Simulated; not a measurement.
# Atomic motion in the optical modes of CsH

CsH (space group P6₃/mmc, No. 194); a = 4.280 Å and c = 7.678 Å. The arrows show how the atoms move in two of the vibrations at the zone centre; half a period later all arrows turn round. Modes computed with PBEsol by linear response.

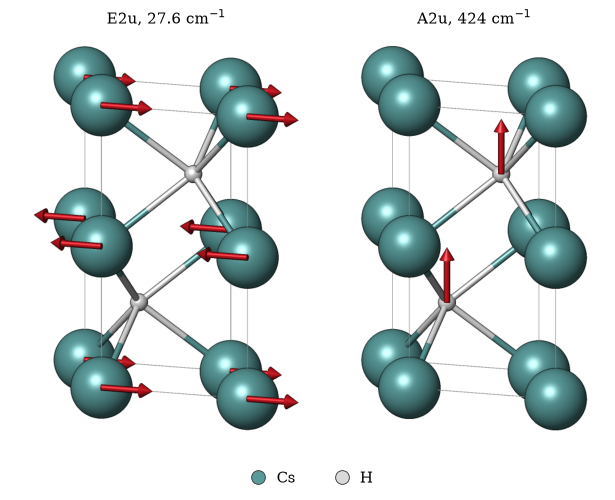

- The E2u mode at 27.6 cm⁻¹ is twofold, so the motion can also point elsewhere; in it the H atoms stay at rest and the Cs atoms move. It absorbs no infrared light.
- The A2u mode at 424 cm⁻¹: the Cs atoms stay at rest and the H atoms move. It absorbs infrared light.
- For polar vibrations these are the transverse frequencies; the longitudinal partner, which the crystal's own electric field lifts, lies higher.

This is a hypothetical crystal: its structure was drawn up for calculations, not measured.

Measured cost: 54 s on 4 threads of Arm Neoverse V2, shared host (DFPT phonons, PBEsol, CsH, 4 atoms, k-mesh 6×6×4, cutoff 979.6 eV).
